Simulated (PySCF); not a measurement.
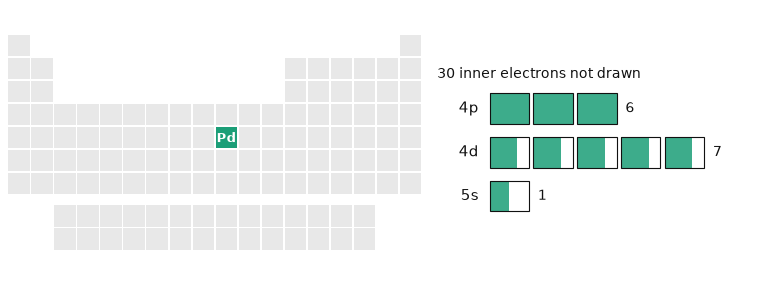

**Figure 1.** Left, the place of palladium in the periodic table; right, the outer shells of the nominal configuration: a box for each of the 2l + 1 orbitals, shaded by the share of the shell that is filled, with the electron count at the right.

**Atomic calculation for Pd²⁺**

System: Pd²⁺, configuration 1s2 2s2 2p6 3s2 3p6 3d10 4s2 4p6 4d7 5s1, multiplicity 3.
Method: unrestricted HSE06, ANO-RCC-VTZP, spin-free X2C-1e, Gaussian nucleus (PySCF).

Input file:
```python
from pyscf import gto, scf, dft, mp, cc
import basis_set_exchange as bse
mol = gto.M(atom="Pd 0 0 0", charge=2, spin=2, symmetry="D2h",
            basis=gto.basis.parse(bse.get_basis("ANO-RCC-VTZP", elements=["Pd"], fmt="nwchem")),
            nucmod="G")
mf = dft.UKS(mol, xc="HSE06").sfx2c1e()
mf.irrep_nelec = {'Ag': (8, 8), 'B1g': (2, 2), 'B2g': (2, 1), 'B3g': (2, 1), 'B1u': (3, 3), 'B2u': (3, 3), 'B3u': (3, 3)}
mf.kernel()
```

The script is an equivalent of what the driver set up; the driver started from orbitals of its own, so the log can be shorter than this script's would be, and it computed the properties (radii, ⟨L²⟩, response) afterwards. It held the occupations shell by shell, which the script's counts by irreducible representation don't always enforce.

Log (extracts):
```
damping factor = 0
level_shift factor = 0
DIIS = <class 'pyscf.scf.diis.CDIIS'>
diis_start_cycle = 1
diis_space = 10
diis_damp = 0
SCF conv_tol = 1e-09
SCF conv_tol_grad = None
number electrons alpha = 23  beta = 21
XC functionals = HSE06
    J. Heyd, G. E. Scuseria, and M. Ernzerhof.,  J. Chem. Phys. 118, 8207 (2003)
    J. Heyd, G. E. Scuseria, and M. Ernzerhof.,  J. Chem. Phys. 124, 219906 (2006)
    A. V. Krukau, O. A. Vydrov, A. F. Izmaylov, and G. E. Scuseria.,  J. Chem. Phys. 125, 224106 (2006)
cycle= 1 E= -5043.43121248686  delta_E= -0.0098  |g|= 0.0287  |ddm|= 0.0854
cycle= 2 E= -5043.43129372819  delta_E= -8.12e-05  |g|= 0.00442  |ddm|= 0.00798
cycle= 3 E= -5043.43129530089  delta_E= -1.57e-06  |g|= 0.000395  |ddm|= 0.00104
cycle= 4 E= -5043.43129532326  delta_E= -2.24e-08  |g|= 0.000346  |ddm|= 0.000274
cycle= 5 E= -5043.4312953439  delta_E= -2.06e-08  |g|= 5.47e-06  |ddm|= 0.000108
cycle= 6 E= -5043.43129534392  delta_E= -1.18e-11  |g|= 6.24e-07  |ddm|= 4.26e-06
converged SCF energy = -5043.43129534392  <S^2> = 3.0022422  2S+1 = 3.6067948
```

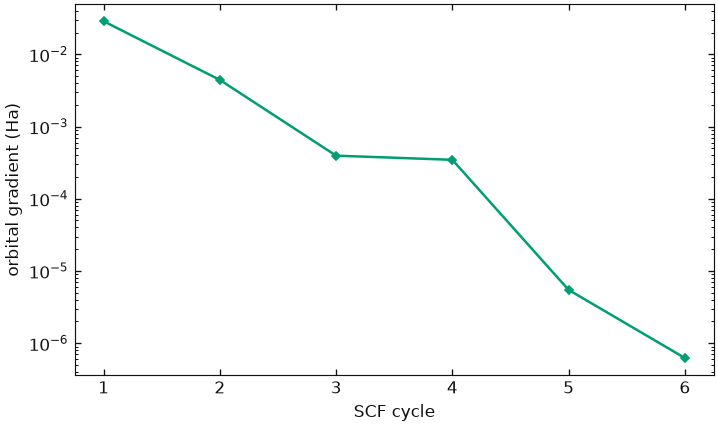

**Figure 2.** Convergence: orbital gradient against the SCF cycle. The residual falls at every step. It goes from 0.029 to 6.2×10⁻⁷ in 6 steps.

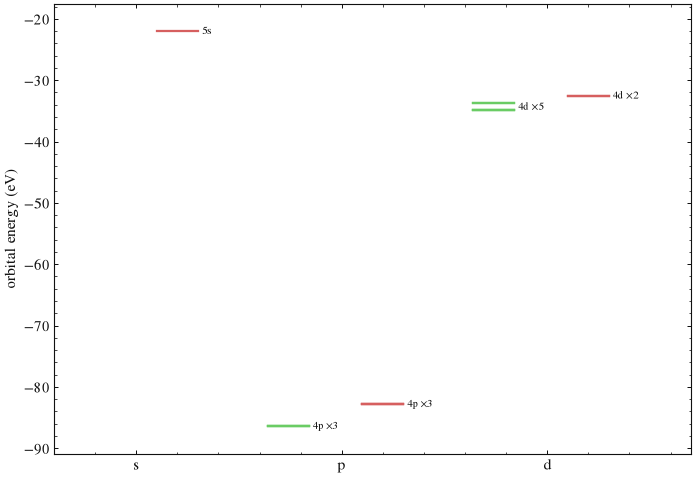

**Figure 3.** Orbital energies of the mean field, from the top down to −86.4 eV, by angular momentum, α spin at the left of each column and β at the right; ×n counts the orbitals under one label. Empty levels that the record names by l alone aren't drawn. The highest filled orbital is 5s β at −22.0 eV, the lowest empty one d β at −28.2 eV.

Results in brief:

- outcome: converged
- total energy: −5043.4313 hartree
- ⟨S²⟩: 3.002
- ⟨L²⟩: 12.01
- SCF iterations: 6
- hardware: 1 CPU thread, shared host
- CPU time: 11 s (integrals apart)

Remarks:

The driver held the occupations shell by shell, and empty d levels lie below the filled 5s. The script shown fixes the counts by irreducible representation only, so by itself it can fall to another configuration. This is not the ground configuration of the species. ⟨S²⟩ is 3.00 where a pure state of this multiplicity has 2.00, so the determinant is spin-contaminated.
